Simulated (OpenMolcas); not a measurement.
**NaRb: energy and gradient calculation (part 1 of 2)**

NaRb, SMILES [Na][Rb], computed with MC-PDFT (tPBE)/ANO-R2, sfX2C (OpenMolcas 26.06).

The geometry comes from this level: PBE0-D4/def2-TZVP.

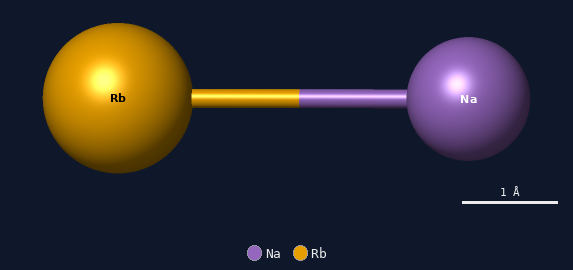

*The structure (ball-and-stick view, seen at a tilt). Sticks mark near contacts.*

Bond lengths as drawn: Na–Rb 3.70 Å.

## Input file
```
>>> EXPORT MOLCAS_PRINT=2

&GATEWAY
 Coord
 2
 bohr
 Na     0.00000000     0.00000000    -0.39877001
 Rb     0.00000000     0.00000000     6.59344342
 Basis = ANO-R2
 Group = NoSym
 RICD

&SEWARD

&RASSCF
 FileOrb = $CurrDir/step2.RasOrb
 Spin = 1
 Nactel = 6 0 0
 Inactive = 21
 Ras2 = 4
 OrbListing = Nothing

&MCPDFT
 KSDFT = T:PBE
 Grad

&ALASKA
```

Command:
```bash
export MOLCAS_MEM=1860
pymolcas step4.inp > step4.log
```

## Output
```
--- Start Module: gateway ---

                                              &GATEWAY

                       available to each process: 1.9 GB of memory, 1 thread

++    Symmetry information:
      ---------------------

                    Character Table for C1

                             E
                    a        1  x, y, xy, Rz, z, xz, Ry, yz, Rx, I
--

++    Basis set information:
      ----------------------

      Basis set label: NA.ANO-R...5S4P2D1F.

      Electronic valence basis set:
      ------------------
      Associated Effective Charge  11.000000 au
      Associated Actual Charge     11.000000 au
      Nuclear Model: Finite nucleus - Gaussian distribution
        Gaussian exponent, Xi/bohr**(-2):  4.83497E+08

      Shell  nPrim  nBasis  Cartesian Spherical Contaminant
         s      16       5        X
         p       8       4        X
         d       4       2                 X
         f       3       1                 X

      Basis set label: RB.ANO-R...6S5P3D1F.

      Electronic valence basis set:
      ------------------
      Associated Effective Charge  37.000000 au
      Associated Actual Charge     37.000000 au
      Nuclear Model: Finite nucleus - Gaussian distribution
        Gaussian exponent, Xi/bohr**(-2):  2.33015E+08

      Shell  nPrim  nBasis  Cartesian Spherical Contaminant
         s      22       6        X
         p      15       5        X
         d      10       3                 X
         f       6       1                 X
--

++    Molecular structure info:
      -------------------------

                    ************************************************
                    **** Cartesian Coordinates / bohr, angstrom ****
                    ************************************************

     Center  Label                x              y              z                     x              y              z
        1      NA1              0.000000       0.000000      -0.398770              0.000000       0.000000      -0.211020
        2      RB2              0.000000       0.000000       6.593443              0.000000       0.000000       3.489100
--

            Nuclear Potential Energy             58.20760537 au

--- Stop Module: gateway /rc=_RC_ALL_IS_WELL_ ---
--- Module gateway spent 3 seconds ---

--- Start Module: seward ---

                                              &SEWARD

                       available to each process: 1.9 GB of memory, 1 thread

               SEWARD will generate:
                  Multipole Moment integrals up to order  2
                  Kinetic Energy integrals
                  Nuclear Attraction integrals (finite nuclei - Gaussian type)
                  One-Electron Hamiltonian integrals
                  Velocity integrals
                  Relativistic X2C integrals
                  Orbital angular momentum around (  0.0000   0.0000   5.1037 )
                  Velocity quadrupole around (  0.0000   0.0000   5.1037 )
                  Atomic mean-field integrals
                  RI decomposed two-electron repulsion integrals stored Cholesky style
                   - acCD auxiliary basis
                   - CD Threshold:   1.00E-04

                   Integrals are discarded if absolute value <: 1.00E-14
                   Integral cutoff threshold is set to       <: 1.00E-16

            Nuclear Potential Energy             58.20760537 au

      Basis set specifications :
      Symmetry species         a
      Basis functions           77

--- Stop Module: seward /rc=_RC_ALL_IS_WELL_ ---
--- Module seward spent 1 second ---

--- Start Module: rasscf ---

                                              &RASSCF

                       available to each process: 1.9 GB of memory, 1 thread

      Header of the ONEINT file:
      --------------------------

      OrdInt status: non-squared

      Cartesian coordinates in angstrom:
      -----------------------------------------------------
      No.  Label        X            Y            Z
      -----------------------------------------------------
       1   NA1        0.00000000   0.00000000  -0.21102000
       2   RB2        0.00000000   0.00000000   3.48910000
      -----------------------------------------------------
      Nuclear repulsion energy =   58.20760537

++    Wave function specifications:
      -----------------------------

      Number of closed shell electrons          42
      Number of electrons in active shells       6
      Max number of holes in RAS1 space          0
      Max nr of electrons in RAS3 space          0
      Number of inactive orbitals               21
      Number of active orbitals                  4
      Number of secondary orbitals              52
      Spin quantum number                      0.0
      State symmetry                             1
--

++    Orbital specifications:
      -----------------------

      Symmetry species                           1
                                                 a
      Frozen orbitals                            0
      Inactive orbitals                         21
      Active orbitals                            4
      RAS1 orbitals                              0
      RAS2 orbitals                              4
      RAS3 orbitals                              0
      Secondary orbitals                        52
      Deleted orbitals                           0
      Number of basis functions                 77
--

++    CI expansion specifications:
      ----------------------------

      Number of CSFs                            10
      Number of spin combinations               10
      Number of determinants                    16
      Number of root(s) required                 1
      Root chosen for geometry opt.              1
      CI root used                               1

      highest root included in the CI            1
      max. size of the explicit Hamiltonian     10
--

++    Optimization specifications:
      ----------------------------

      RASSCF algorithm: LK RI/DF
      Maximum number of macro iterations       200
      Maximum number of SX iterations          100
      Threshold for RASSCF energy            1.000E-08
      Threshold for max MO rotation          1.000E-01
      Threshold for max BLB element          1.000E-04
      Level shift parameter                  5.000E-01
      Make Quasi-Newton update
--

      The MO-coefficients are taken from the file:
      step2.RasOrb
      Title: RASSCF average (pseudo-natural) orbitals

      Total molecular charge    0.00

      ************************************************************************************************************************
      *                                            Wave function control section                                             *
      ************************************************************************************************************************

                                         RASSCF iterations: Energy and convergence statistics
                                         ----------------------------------------------------

          iter iter root      energy       change     param      element    value   shift minimum  type update hh:mm:ss
 Nr of preliminary CI iterations:   1
      Total energies have been shifted. Add                -3000.00 au
        1   1   19    1  -141.20754859    0.00E+00  -5.55E-02   21  39 1  6.33E-02*  0.27   0.00    SX    NO    0:00:00
        2   1   30    1  -141.21852759   -1.10E-02*  2.80E-02   15  43 1 -1.45E-02*  0.27   0.00    SX    NO    0:00:00
        3   1   26    1  -141.21984334   -1.32E-03*  1.89E-02   25  28 1 -9.06E-03*  0.27   0.00    SX    NO    0:00:00
        4   1   25    1  -141.22026730   -4.24E-04* -1.30E-02   25  28 1 -5.78E-03*  0.27   0.00    SX    NO    0:00:00
        5   1   22    1  -141.22044201   -1.75E-04* -1.87E-02   25  28 1 -3.94E-03*  0.28   2.50    LS   YES    0:00:00
        6   1   23    1  -141.22056862   -1.27E-04* -1.15E-02   24  28 1 -1.72E-03*  0.28   1.33    QN   YES    0:00:00
        7   1   16    1  -141.22061114   -4.25E-05* -2.08E-02   24  28 1 -2.50E-03*  0.28   2.15    QN   YES    0:00:00
        8   1   18    1  -141.22067765   -6.65E-05* -2.40E-02   24  28 1 -2.78E-03*  0.28   1.93    QN   YES    0:00:00
        9   1   18    1  -141.22074788   -7.02E-05* -2.31E-02   24  28 1 -2.16E-03*  0.28   1.86    QN   YES    0:00:00
       10   1   17    1  -141.22080022   -5.23E-05* -1.40E-02   24  36 1  9.66E-04*  0.28   1.63    LS   YES    0:00:00
       11   1   15    1  -141.22081070   -1.05E-05*  3.21E-03   24  36 1  1.12E-03*  0.28   1.17    QN   YES    0:00:00
       12   1   15    1  -141.22082383   -1.31E-05*  4.00E-03   24  36 1  8.37E-04*  0.28   2.26    LS   YES    0:00:00
       13   1   16    1  -141.22083086   -7.03E-06* -2.83E-03   25  28 1 -6.98E-04*  0.28   1.17    QN   YES    0:00:00
       14   1   15    1  -141.22083737   -6.51E-06* -4.19E-03   25  28 1 -5.38E-04*  0.28   2.50    LS   YES    0:00:00
       15   1   15    1  -141.22084189   -4.51E-06* -4.77E-03   22  40 1  5.66E-04*  0.28   1.23    QN   YES    0:00:00
       16   1   13    1  -141.22084407   -2.18E-06* -1.90E-03   24  29 1 -1.90E-04*  0.28   1.40    QN   YES    0:00:00
       17   1   13    1  -141.22084459   -5.22E-07* -1.04E-03   24  29 1 -1.26E-04*  0.28   1.35    QN   YES    0:00:00
       18   1   12    1  -141.22084477   -1.87E-07* -1.23E-03   22  40 1 -7.44E-05   0.28   1.68    QN   YES    0:00:00
       19   1   12    1  -141.22084489   -1.12E-07* -1.01E-03   25  29 1 -5.43E-05   0.28   1.44    QN   YES    0:00:00
       20   1   12    1  -141.22084493   -4.39E-08* -1.29E-03   25  29 1 -3.76E-05   0.28   1.71    QN   YES    0:00:00
       21   1   11    1  -141.22084496   -2.81E-08*  1.25E-03   24  37 1  2.48E-05   0.28   1.53    QN   YES    0:00:00
       22   1   11    1  -141.22084497   -1.28E-08* -1.10E-03   22  40 1  2.05E-05   0.28   1.57    QN   YES    0:00:00
       23   1   10    1  -141.22084498   -4.86E-09  -8.49E-04   21  27 1  9.16E-06   0.28   1.39    QN   YES    0:00:00
      Convergence after 23 iterations
       24   1   10    1  -141.22084498   -1.18E-09  -8.49E-04   25  29 1  3.80E-06   0.28   1.39    QN   YES    0:00:00

      ************************************************************************************************************************
                                                      Wave function printout:
                       occupation of active orbitals, and spin coupling of open shells (u,d: Spin up or down)
      ************************************************************************************************************************

      Note: transformation to natural orbitals
      has been made, which may change the order of the CSFs.

      printout of CI-coefficients larger than  0.05 for root  1
      energy=   -3141.220845
      conf/sym  1111     Coeff  Weight
             1  2220   0.96071 0.92297
             3  2202  -0.27754 0.07703

      Natural orbitals and occupation numbers for root  1
      sym 1:   2.000000   1.999997   1.845943   0.154060

      ************************************************************************************************************************
      *                                                    Final results                                                     *
      ************************************************************************************************************************

++    Final optimization conditions:
      ------------------------------

      Average CI energy                           -3141.22084498
      RASSCF energy for state  1                  -3141.22084498
      Super-CI energy                                -0.00000000
      RASSCF energy change                           -0.00000000
      Max change in MO coefficients               8.478E-04
      Max non-diagonal density matrix element    -8.488E-04
      Maximum BLB matrix element                  3.803E-06
      (orbital pair  25,  29 in symmetry   1)
      Norm of electronic gradient            1.087E-05
--

      Final state energy(ies):
      ------------------------

::    RASSCF root number  1 Total energy:  -3141.22084498
      Von Neumann Entropy (Root   1) =  0.39163

      Mulliken population analysis for root number:  1
      -----------------------------------------------

++    Molecular charges:
      ------------------

      Mulliken charges per centre
      ---------------------------

                NA1     RB2
      Total   11.0584 36.9416

      N-E     -0.0584  0.0584

      Total electronic charge=   48.000000

      Total            charge=   -0.000000
--

      Expectation values of various properties for root number:  1
      -----------------------------------------------------------

++    Molecular properties:
      ---------------------
```

Timing: the OpenMolcas run behind this (2 atoms in its input) needed 15 s on one thread of Arm Neoverse V2. The host was shared, so the time is rough.
